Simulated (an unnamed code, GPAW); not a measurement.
# Ballistic transport through fluorene-2,7-dithiol between two Ag chains, from relaxation to T(E), part 4 of 4

Aim: the conductance of fluorene-2,7-dithiol between two Ag chains after relaxation, and whether geometry, basis or functional moves it most.

GPAW 26.7.0 and the unnamed code; unnamed-code plane waves; relaxation of the junction with the lead ends held; PAW set soft_1 (the session's first sound run).

So far, conductance (G₀): step 4 (GPAW, dzp, PBE, GPAW) 7.2e-5; step 5 (basis szp(dzp), PBE, GPAW) 4.4e-5; step 6 (basis sz(dzp), PBE, GPAW) 4.6e-5; step 7 (revPBE) 8.1e-5; step 8 (the structure as built: geometry = "as built", PBE, GPAW) 0.149.

## (11) Broadening 1e-05: eta = 1e-05

The broadening keeps the Green's functions finite; too large a value absorbs electrons where channels are open and leaks them where none are.

This step: GPAW LCAO, PAW setups; Landauer transmission from Green's functions with principal layers (ASE), zero bias (GPAW 26.7.0).

Input file run.py:

```python
import json
import numpy as np
from ase import Atoms
from ase.transport.calculators import TransportCalculator
from gpaw import GPAW, FermiDirac
from gpaw.lcao.tools import get_lcao_hamiltonian
from scipy.linalg import eigh

# The junction with lead layers at both ends, along the third cell vector
device = Atoms(
    ['Ag', 'Ag', 'Ag', 'Ag', 'Ag', 'Ag', 'Ag', 'S', 'H', 'C', 'H', 'C', 'C', 'C', 'C', 'H', 'H', 'C', 'H', 'C', 'C', 'C', 'H', 'C', 'C', 'H', 'C', 'C', 'H', 'S', 'Ag', 'Ag', 'Ag', 'Ag', 'Ag', 'Ag', 'Ag'],
    positions=[
        [6.88552, 5.56042, 1.33000],
        [6.88552, 5.56042, 3.99000],
        [6.88552, 5.56042, 6.65000],
        [6.88552, 5.56042, 9.31000],
        [6.88552, 5.56042, 11.97000],
        [7.95132, 5.31353, 14.43369],
        [6.57949, 5.63930, 16.72942],
        [4.96958, 6.05073, 18.45165],
        [7.44544, 5.39891, 20.06395],
        [5.34840, 5.96264, 20.14385],
        [3.29759, 6.51727, 20.56274],
        [6.60406, 5.62865, 20.71953],
        [4.25563, 6.26121, 21.01490],
        [6.73653, 5.59939, 22.09781],
        [4.38874, 6.23167, 22.38888],
        [8.32842, 4.26086, 22.74955],
        [8.78618, 5.96392, 22.74360],
        [5.63593, 5.89853, 22.95221],
        [3.53291, 6.46516, 23.02360],
        [7.94997, 5.27633, 22.94560],
        [6.05613, 5.79028, 24.32593],
        [7.43024, 5.42101, 24.36138],
        [4.30160, 6.26455, 25.52706],
        [5.35515, 5.98159, 25.53449],
        [8.08493, 5.24819, 25.56400],
        [9.13767, 4.96450, 25.60036],
        [6.01158, 5.80883, 26.74123],
        [7.38496, 5.44067, 26.79220],
        [5.47913, 5.95494, 27.68135],
        [8.28441, 5.21053, 28.25799],
        [7.08574, 5.48822, 30.31968],
        [5.85383, 5.61635, 32.71598],
        [6.88552, 5.56042, 35.20808],
        [6.88552, 5.56042, 37.86808],
        [6.88552, 5.56042, 40.52808],
        [6.88552, 5.56042, 43.18808],
        [6.88552, 5.56042, 45.84808]],
    cell=[[13.77104, 0.0, 0.0], [0.0, 11.12085, 0.0], [0.0, 0.0, 47.17808]],
    pbc=True)

# One principal layer of the lead: the first 4 atoms of the device
lead = Atoms(
    ['Ag', 'Ag', 'Ag', 'Ag'],
    positions=[
        [6.88552, 5.56042, 1.33000],
        [6.88552, 5.56042, 3.99000],
        [6.88552, 5.56042, 6.65000],
        [6.88552, 5.56042, 9.31000]],
    cell=[[13.77104, 0.0, 0.0], [0.0, 11.12085, 0.0], [0.0, 0.0, 10.64]],
    pbc=True)

settings = dict(mode='lcao', basis='dzp', xc='PBE', h=0.2,
                occupations=FermiDirac(0.1), maxiter=250,
                mixer=dict(beta=0.1, nmaxold=8, weight=100.0),
                convergence=dict(density=0.0001))
energies = np.arange(-2, 2 + 1e-9, 0.025)
eta = 1e-05
n1, n2 = 1, 1
# k and -k transmit alike, so half of the mesh across the current serves
mesh = [(i, j) for i in range(n1) for j in range(n2) if (i, j) <= (-i % n1, -j % n2)]
weights = np.array([1 if (i, j) == (-i % n1, -j % n2) else 2 for i, j in mesh]) / (n1 * n2)

# [... helper functions left out ...]
fermi_lead = ground_state(lead, (1, 1, 11), 'lead.txt')
fermi_device = ground_state(device, (1, 1, 2), 'device.txt')
# [... loop over the mesh left out, but for ...]
        # Shift the lead onto the potential of the device's first layer
        shift = ((H[:, 0, 0] - H0[:, 0, 0]) / S0[0, 0]).real.mean()
# [...]
kT = 8.617333e-5 * 300
bias = [0.1, 0.2, 0.5, 1.0, 1.5, 2.0]
# [... integrals and printing left out ...]
```

The run is started by

```
$ OMP_NUM_THREADS=1 OPENBLAS_NUM_THREADS=1 python run.py
```

The program printed:

```text
basis functions: device 613, principal layer 108
Fermi level: lead -4.2363 eV, device -4.0324 eV; lead shifted by -0.0046 eV
largest coupling past the next layer 3.56e-05 eV, largest misfit of the first layer 0.163 eV
  E-E_F (eV)   T (one spin)  [channel counts left out]
    -2.000    4.2698e-02
    -1.975    1.1999e-02
    -1.950    4.9006e-03
    -1.925    2.3362e-03
    -1.900    1.1668e-03
    -1.875    2.8724e-05
    -1.850    5.2386e-04
    -1.825    2.7556e-04
    -1.800    1.2115e-04
    -1.775    4.6991e-08
    -1.750    5.9585e-08
    -1.725    6.1137e-08
    -1.700    5.7619e-08
    -1.675    5.0753e-08
    -1.650    4.0438e-08
    -1.625    2.3809e-08
[...]
1.825    1.0039e-05
     1.850    1.0370e-05
     1.875    1.0711e-05
     1.900    1.1059e-05
     1.925    1.1412e-05
     1.950    1.1768e-05
     1.975    1.2122e-05
     2.000    1.2470e-05
conductance at 300 K: 7.2544e-05 G0 a cell; thermopower 5.878 uV/K
current from the zero-bias T(E) at 0.1 V: 0.00047881 uA
current from the zero-bias T(E) at 0.2 V: 0.00070797 uA
current from the zero-bias T(E) at 0.5 V: 0.0010325 uA
current from the zero-bias T(E) at 1.0 V: 0.0015628 uA
current from the zero-bias T(E) at 1.5 V: 0.0024621 uA
current from the zero-bias T(E) at 2.0 V: 0.011249 uA
```

This step gave:

```yaml
conductance: 7.25e-5 G₀
largest_misfit_of_the_first_principal_layer: 0.1634 eV
shift_that_aligns_the_lead: -0.004648 eV
transmission_at_the_fermi_level_one_spin: 1.26e-4
```

One spin. The transmission, zone mean by energy, zero at the Fermi level:

```tsv
energy (eV)	transmission, zone mean
-2.0000	0.0427
-1.7500	6.0e-8
-1.5000	0
-1.2500	2.1e-12
-1.0500	0.00675
-1.0000	0.00121
-0.7500	3.8e-5
-0.5000	2.3e-5
-0.2500	1.5e-5
0.0000	1.3e-4
0.2500	1.1e-5
0.5000	6.6e-6
0.7500	5.2e-6
1.0000	5.0e-6
1.2500	5.5e-6
1.5000	6.8e-6
1.7500	9.1e-6
2.0000	1.2e-5
```

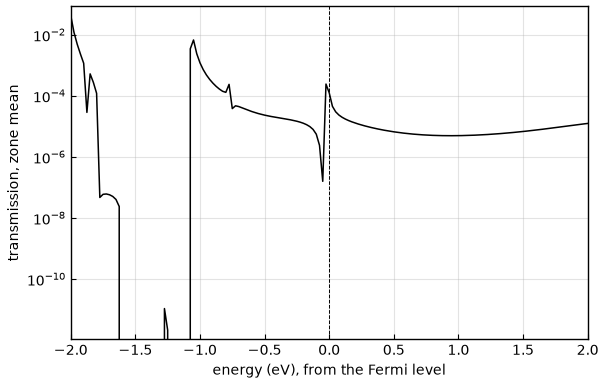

Transmission, zone mean against energy.

Not self-consistent under bias; the bias window is split evenly. Current through one cell, from the zero-bias transmission against bias:

```tsv
bias (V)	current through one cell, from the zero-bias transmission (nA)
0.100	0.479
0.200	0.708
0.500	1.03
1.000	1.56
1.500	2.46
2.000	11.2
```

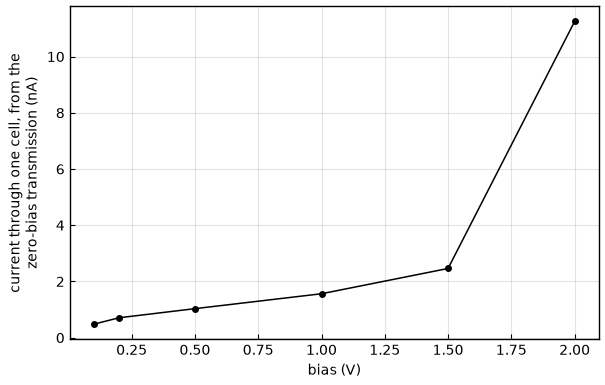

Current through one cell, from the zero-bias transmission against bias.

Table of transmission of the three most open eigenchannels by energy, zero at the Fermi level:

```tsv
energy (eV)	channel 1	channel 2	channel 3
-2.000	0.0427	2.4e-5	2.5e-7
-1.800	1.2e-4	1.5e-6	4.5e-8
-1.600	0	0	0
-1.400	0	0	0
-1.200	0	0	0
-1.000	0.00121	0	0
-0.800	1.3e-4	0	0
-0.600	3.1e-5	0	0
-0.400	1.9e-5	0	0
-0.200	1.3e-5	0	0
0.000	1.3e-4	0	0
0.200	1.3e-5	0	0
0.400	7.8e-6	0	0
0.600	5.9e-6	0	0
0.800	5.1e-6	0	0
1.000	5.0e-6	0	0
1.200	5.3e-6	0	0
1.400	6.2e-6	0	0
1.600	7.6e-6	0	0
1.800	9.7e-6	0	0
2.000	1.2e-5	0	0
```

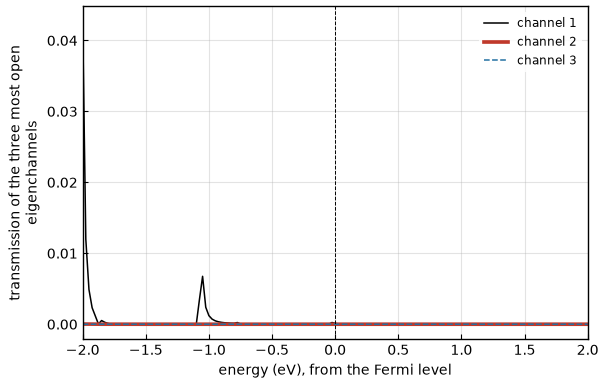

Transmission of the three most open eigenchannels, plotted against energy.

The conductance equals that of the dzp run to 0.2 %. One computed point stands apart from its neighbours (T = 1.6e-7 at -0.05 eV, between 2.4e-6 and 2.4e-4), which enters the thermal average.

## (12) Outcome

```json
{"conductance": "7.2e-5 G₀", "transmission at the Fermi level, mean of the spins": "1.3e-4"}
```

**Reading.** In the dzp basis the junction conducts 7.2e-5 G₀ at 300 K, with T = 1.3e-4 a spin at the Fermi level; no smaller basis tried comes within 10 % of that conductance. Relaxation moved atoms by up to 2.0 Å and took the conductance from 0.149 to 7.2e-5 G₀, as a ratio a larger change than the step from dzp to the minimal basis. The conductance differs from T at the Fermi level because it averages T(E) over the thermal window, about 0.09 eV wide, in which T changes. The junction is in the tunnelling regime at the Fermi level. Measured against the first run (dzp), the nearest curve is that of dzp-revPBE (r.m.s. 0.0021) and the farthest that of asbuilt (0.12). Moves of this size go well beyond a change of bond lengths: the free chain atoms or the scatterer took up a new arrangement, and the name in the title describes the start. The leads kept an estimated spacing and the cell its length, so the junction may be under some tension or compression. Semilocal functionals put molecular levels too near the Fermi level, so such conductances usually come out too high, and chain electrodes have a sharper density of states than real ones. Energies count from the junction cell's Fermi level; in the run with T = 1.3e-4 there, the aligned lead's own level lies at -0.0046 eV, where T interpolates to 1.4e-4; the finite cell leaves the answer open by at least that much. An evenly spaced straight chain is an idealisation: free chains tend to dimerise, zigzag or, where a band edge lies near the Fermi level, turn magnetic. The currents use the zero-bias T(E) throughout, which holds only while the bias is small against the distance to the nearest feature. Within about eight thermal energies of the Fermi level ln T(E) bends sharply from one computed energy to the next, or the lead's channel count changes, so the thermal averages, above all the thermopower, rest on an interpolation that may be rough.

[Logs are printed without paths, hosts, clocks, repeated set-up lines and the standing remarks that a program may print on its own settings, such as how far it seeks lower states.]

[Hosts, paths, dates, database ids (printed as entryN), source tags and the programs' standing remarks are cut or masked in the printed files.]
